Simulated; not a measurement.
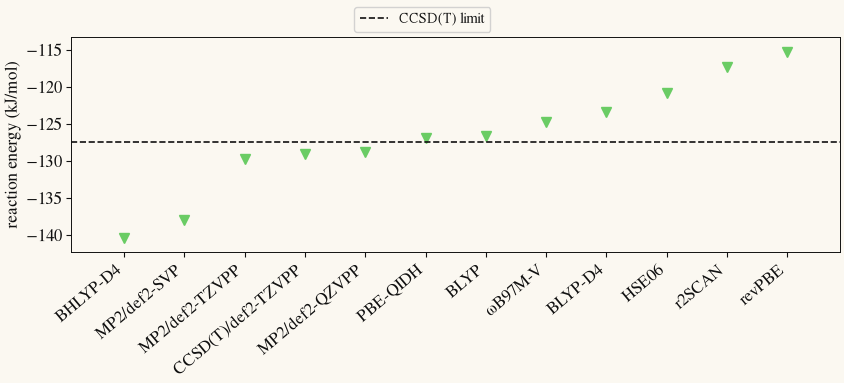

Electronic reaction energy of C₂H₅BClF (BC(C)(F)Cl) + CH₄AlN ([CH2]1[NH][AlH]1) → CH₅AlBN (B[N]1[CH2][AlH]1) + C₂H₄ClF (CC(F)Cl) (SMILES in brackets) at several levels (functionals in def2-TZVPP unless a basis is named), isolated molecules at PBE0-D4 triple-zeta geometries, minima by their frequencies, no zero-point or thermal terms. The line is frozen-core CCSD(T) at the basis limit (MP2 extrapolated from triple and quadruple zeta, plus CCSD(T) less MP2 in a smaller set). PBE-QIDH holds a correlation term that converges slowly with the basis, so part of the distance to the limit is basis error. No dispersion term is added to PBE-QIDH, BLYP, HSE06, r2SCAN and revPBE. The distance of MP2/def2-SVP, MP2/def2-TZVPP, CCSD(T)/def2-TZVPP and MP2/def2-QZVPP to the limit includes basis error.

### What range do the values span, the line included?

From −140.4 kJ/mol (BHLYP-D4) to −115.4 kJ/mol (revPBE).

### Give the values.

```
             level  kJ/mol  less CCSD(T) limit
          BHLYP-D4  −140.4               −13.0
      MP2/def2-SVP  −138.0               −10.6
    MP2/def2-TZVPP  −129.8                −2.4
CCSD(T)/def2-TZVPP  −129.1                −1.6
    MP2/def2-QZVPP  −128.9                −1.5
          PBE-QIDH  −126.9                 0.5
              BLYP  −126.6                 0.8
           ωB97M-V  −124.8                 2.6
           BLYP-D4  −123.4                 4.0
             HSE06  −120.9                 6.5
            r2SCAN  −117.4                10.1
            revPBE  −115.4                12.1
     CCSD(T) limit  −127.4                 0.0
```
